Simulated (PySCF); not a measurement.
**Two runs on C$_{5}$H$_{4}$Cl**

System: C$_{5}$H$_{4}$Cl, charge −1, SMILES Cl[c-]1cccc1.
Method of run 1: TDDFT PBE0/6-31G*, vertical, gas phase, core orbitals frozen in the response (PySCF 2.14.0).

The geometry comes from this level: PBE0-D3(BJ)/def2-SVP. Text and figures count atoms from 1; the logs count them from 0 in places.

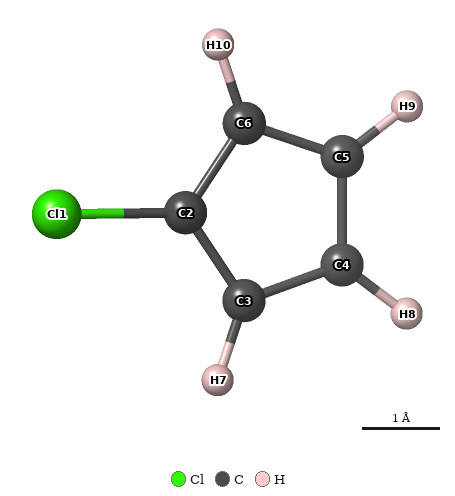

Fig. 1: The input geometry (ball-and-stick view, seen at a tilt; atoms are numbered from 1 in the order of the input). Bond lengths as drawn: C–C 1.41 Å, C–Cl 1.76 Å and C–H 1.09 Å.

**Input, run 1**
```
{"job": {"kind": "uv", "xc": "PBE0", "basis": "6-31G*"}, "charge": -1, "multiplicity": 1}
Cl     3.987379    -0.234805     0.848453
C      2.270181     0.064205     0.587252
C      1.273296    -0.926335     0.589357
C      0.051357    -0.259227     0.343375
C      0.313572     1.118583     0.194836
C      1.703428     1.327707     0.346736
H      1.431030    -1.994284     0.751265
H     -0.930892    -0.737336     0.279838
H     -0.428551     1.897812    -0.004056
H      2.246344     2.273117     0.291879
```

The first line tells a small driver script what to run in PySCF; the rest is the geometry in Å.

Hardware: 1 CPU thread, shared host.

**Output (run 1)**
```
coarse grid: 9536 points
cycle   1  E = -652.6789421181  dE =  9.539e-01  |g| = 5.648e-01  |ddm| = 3.401e+00
cycle   2  E = -652.6536978677  dE =  2.524e-02  |g| = 6.667e-01  |ddm| = 1.849e+00
cycle   3  E = -652.7723124835  dE = -1.186e-01  |g| = 6.531e-02  |ddm| = 1.046e+00
cycle   4  E = -652.7732810291  dE = -9.685e-04  |g| = 3.452e-02  |ddm| = 1.354e-01
cycle   5  E = -652.7735667663  dE = -2.857e-04  |g| = 1.411e-02  |ddm| = 5.689e-02
cycle   6  E = -652.7736197465  dE = -5.298e-05  |g| = 1.537e-03  |ddm| = 1.955e-02
cycle   7  E = -652.7736203236  dE = -5.771e-07  |g| = 4.275e-04  |ddm| = 1.839e-03
final grid: 89280 points
cycle   8  E = -652.7190418406  dE = -1.619e-05  |g| = 6.614e-03  |ddm| = 2.178e-02
cycle   9  E = -652.7190373638  dE =  4.477e-06  |g| = 7.914e-03  |ddm| = 1.902e-02
cycle  10  E = -652.7190542319  dE = -1.687e-05  |g| = 5.336e-04  |ddm| = 1.086e-02
cycle  11  E = -652.7190543036  dE = -7.171e-08  |g| = 1.697e-04  |ddm| = 8.741e-04
cycle  12  E = -652.7190543097  dE = -6.075e-09  |g| = 7.044e-05  |ddm| = 2.497e-04
cycle  13  E = -652.7190543110  dE = -1.361e-09  |g| = 1.325e-05  |ddm| = 1.082e-04
cycle  14  E = -652.7190543111  dE = -4.184e-11  |g| = 4.824e-06  |ddm| = 2.156e-05
converged SCF energy = -652.7190543111

Static polarisability (au): isotropic 57.677, principal 24.012 65.275 83.745

Singlet excitations
state   eV       nm        f      main configurations
  1   4.7527    260.9   0.00045   H->L 0.99
  2   4.9758    249.2   0.00000   H-1->L 1.00
  3   6.6412    186.7   0.01766   H->L+1 0.63, H-1->L+2 0.35
  4   6.6757    185.7   0.00005   H->L+2 0.54, H-1->L+1 0.45
  5   7.0094    176.9   0.00006   H->L+3 0.98
  6   7.2135    171.9   0.00000   H-1->L+3 0.99
  7   7.7442    160.1   0.46433   H-1->L+2 0.61, H->L+1 0.34
  8   7.8344    158.3   0.38824   H-1->L+1 0.51, H->L+2 0.42
  9   8.0238    154.5   0.00000   H->L+4 0.78, H->L+6 0.14
 10   8.0296    154.4   0.00001   H->L+5 0.59, H-1->L+4 0.20, H-1->L+6 0.17

Triplet excitations (Tamm-Dancoff, eV): 4.1920 4.8864 5.1486 5.1656
```

The input of run 2 differs as follows (lines with − go, lines with + come):
```diff
-"basis": "6-31G*"
+"basis": "def2-TZVP"
```

Predict how the results change.

The total energy of run 2 is 74.2 kcal/mol lower, which measures the change of settings and not a stability. The HOMO goes from 0.28 to −0.26 eV. The LUMO goes from 6.53 to 5.74 eV. The lowest excitation goes from 4.75 to 4.63 eV. The strongest computed line goes from 7.74 to 6.15 eV (the strongest in each run, whichever transition that is). The number of SCF iterations is the same. The basis functions go from 96 to 216.

**Output (run 2)**
```
coarse grid: 9536 points
cycle   1  E = -652.7476252873  dE =  9.263e-01  |g| = 5.774e-01  |ddm| = 2.864e+00
cycle   2  E = -652.6662955156  dE =  8.133e-02  |g| = 8.242e-01  |ddm| = 3.090e+00
cycle   3  E = -652.8470028104  dE = -1.807e-01  |g| = 6.890e-02  |ddm| = 2.146e+00
cycle   4  E = -652.8479362896  dE = -9.335e-04  |g| = 3.390e-02  |ddm| = 1.497e-01
cycle   5  E = -652.8481683801  dE = -2.321e-04  |g| = 1.046e-02  |ddm| = 5.569e-02
cycle   6  E = -652.8481925422  dE = -2.416e-05  |g| = 3.949e-03  |ddm| = 1.476e-02
cycle   7  E = -652.8481960890  dE = -3.547e-06  |g| = 1.166e-03  |ddm| = 6.311e-03
final grid: 89280 points
cycle   8  E = -652.8372569001  dE = -3.660e-05  |g| = 6.855e-03  |ddm| = 7.598e-02
cycle   9  E = -652.8372477155  dE =  9.185e-06  |g| = 8.917e-03  |ddm| = 2.179e-02
cycle  10  E = -652.8372683936  dE = -2.068e-05  |g| = 9.373e-04  |ddm| = 1.256e-02
cycle  11  E = -652.8372685589  dE = -1.652e-07  |g| = 3.265e-04  |ddm| = 1.624e-03
cycle  12  E = -652.8372685837  dE = -2.487e-08  |g| = 1.275e-04  |ddm| = 5.562e-04
cycle  13  E = -652.8372685876  dE = -3.839e-09  |g| = 2.544e-05  |ddm| = 2.086e-04
cycle  14  E = -652.8372685877  dE = -1.294e-10  |g| = 7.362e-06  |ddm| = 3.560e-05
converged SCF energy = -652.8372685877

Static polarisability (au): isotropic 74.783, principal 47.382 78.956 98.012

Singlet excitations
state   eV       nm        f      main configurations
  1   4.6324    267.6   0.00044   H->L 0.98
  2   4.8898    253.6   0.00000   H-1->L 0.99
  3   5.7369    216.1   0.00156   H->L+1 0.83, H->L+3 0.14
  4   5.9715    207.6   0.00000   H->L+2 0.66, H-1->L+1 0.28
  5   5.9997    206.7   0.00001   H-1->L+1 0.68, H->L+2 0.31
  6   6.0223    205.9   0.00834   H->L+3 0.69, H-1->L+2 0.17, H->L+1 0.13
  7   6.1485    201.6   0.00391   H-1->L+2 0.81, H->L+3 0.16
  8   6.1507    201.6   0.00063   H->L+5 0.59, H-1->L+4 0.40
  9   6.1545    201.5   0.01379   H->L+4 0.62, H-1->L+5 0.37
 10   6.2673    197.8   0.00000   H-1->L+3 0.94

Triplet excitations (Tamm-Dancoff, eV): 4.2038 4.7901 4.8813 4.9271
```

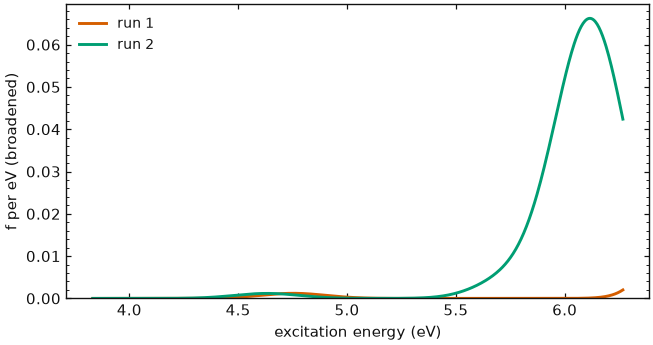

Fig. 2: Absorption of the two runs from their computed states, each broadened by a Gaussian of 0.35 eV full width; the range ends where the shorter list of states ends.

**The two runs side by side**

```tsv
quantity	run 1	run 2
outcome	converged	converged
total energy (hartree)	−652.719054	−652.837269
HOMO (eV)	0.28	−0.26
LUMO (eV)	6.53	5.74
lowest excitation (eV)	4.75	4.63
SCF iterations	14	14
strongest computed line (eV)	7.74	6.15
basis functions	96	216
wall time (shared host)	8 s	24 s
```

For run 1: The highest filled orbital lies above zero: either the extra electron isn't bound at this level, or the self-interaction error of the functional lifts the level.
